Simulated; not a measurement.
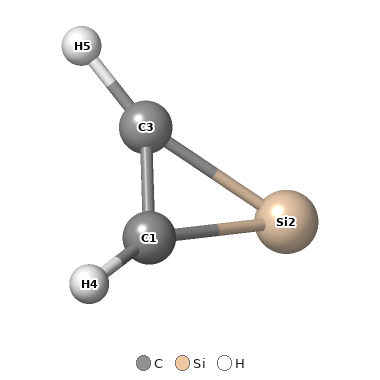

The system is C₂H₂Si (SMILES C1=[Si]=C1) with the probe H2O; the picture shows it without the atoms that are moved over the map. The probe is moved over a plane parallel to the molecule's main plane, 2.70 Å above it. The first coordinate is: x of the probe's O atom; the second: y of the probe's O atom. Nothing is relaxed (molecule and probe rigid, the probe upright with O nearest the plane). The scan uses an 11 × 11 grid; 79 points were computed and 42 follow by symmetry. Points are written as (first, second). All energies are given in cm⁻¹ relative to molecule and probe far apart, each relaxed in its own basis (no counterpoise correction). Theory: RKS B3LYP-D4/def2-SVPD.

Range: x of the probe's O atom from −2.55 to 2.55 Å; y of the probe's O atom from −2.55 to 2.55 Å.

> What will the energy surface look like?

The lowest grid point is at (−1.53 Å, 0.00 Å), −1125 cm⁻¹ from molecule and probe far apart, each relaxed in its own basis (no counterpoise correction). The bottom of the well lies between grid points, at about (−1.27 Å, 0.00 Å), about 86 cm⁻¹ lower on the interpolated surface. A higher local minimum lies near (2.04 Å, −2.04 Å) (677 cm⁻¹ above the lowest at that grid point). The highest grid point, (0.51 Å, 0.00 Å), lies 2116 cm⁻¹ above the lowest. Fitted over the points near the minimum, the curvatures are about 0.079 and 0.37 eV/Å² along the soft and the stiff direction.

```
y of the probe's O atom ↓, x of the probe's O atom →  −2.55  −2.04  −1.53  −1.02  −0.51  0.00  0.51  1.02  1.53  2.04  2.55
                                                2.55   −158   −258   −328   −337   −301  −280  −311  −368  −412  −411  −358
                                                2.04   −247   −405   −518   −501   −365  −248  −245  −322  −408  −448  −413
                                                1.53   −305   −535   −722   −673   −361   −61    −6  −136  −311  −429  −436
                                                1.02   −305   −615   −918   −858   −314   261   399   167  −154  −379  −438
                                                0.51   −264   −641  −1068  −1030   −284   574   812   469    −9  −334  −435
                                                0.00   −239   −642  −1125  −1106   −281   703   991   599    50  −316  −433
                                               −0.51   −264   −641  −1068  −1030   −284   574   812   469    −9  −334  −435
                                               −1.02   −305   −615   −918   −858   −314   261   399   167  −154  −379  −438
                                               −1.53   −305   −535   −722   −673   −361   −61    −6  −136  −311  −429  −436
                                               −2.04   −247   −405   −518   −501   −365  −248  −245  −322  −408  −448  −413
                                               −2.55   −158   −258   −328   −337   −301  −280  −311  −368  −412  −411  −358
```

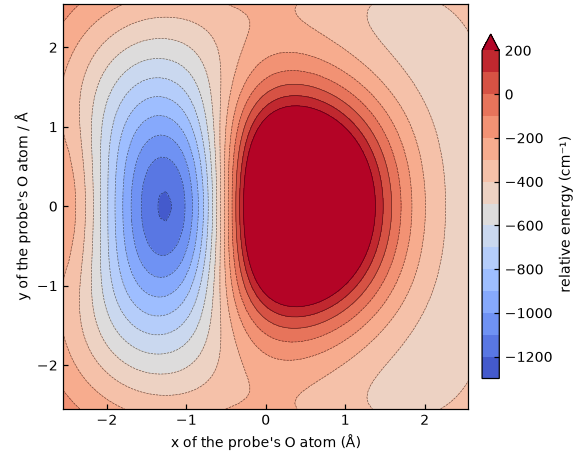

In the figure: filled contours, one colour for all values above the top of the scale. Between grid points the surface is interpolated.

Each point was launched as `dft run input.yaml --threads 1 --pin off --max-ram 2560MiB --backend cpu --events-out ev --progress --plain --runs-dir out`. The whole map (79 points run) took 5.8 min on 1 thread of Arm Neoverse V2, with other jobs on the host.
